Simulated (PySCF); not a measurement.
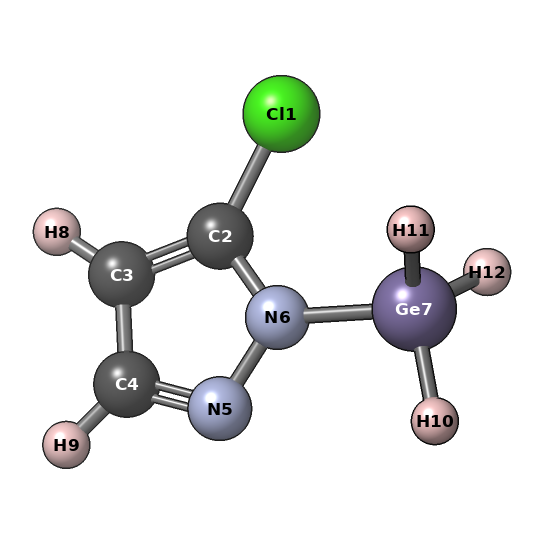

The geometry was computed by an optimisation with GFN2-xTB. No frequency run is at hand to confirm it as a minimum. Properties computed with B3LYP/pcJ-1 (pcSseg-1 on Ge) indirect spin-spin coupling, non-relativistic, gas phase (PySCF 2.14.0). Isotopes: 13C, 1H, 15N.

Give the spin–spin coupling constants of these pairs, with the number of bonds between them: C2/N6, C2/N5, N5/H9, N6/H10, N6/H11, N5/H10, N5/H8, N6/H9.

```tsv
pair	bonds apart	J (Hz)
C2, N6	1	−10.0
C2, N5	2	1.5
N5, H9	2	−14.5
N6, H10	2	−4.2
N6, H11	2	−4.2
N5, H10	3	−1.5
N5, H8	3	−1.0
N6, H9	3	−7.9
```

The geometry is semi-empirical. Around Ge such bond lengths and angles can be off by a tenth of an ångström or more and by several degrees, and values that hang on the shape move with them.

The PySCF run behind this (12 atoms in its input) needed 2 min on one thread of Arm Neoverse N1, with a peak memory of 1 GiB. The host was shared with other jobs, which can slow a run.
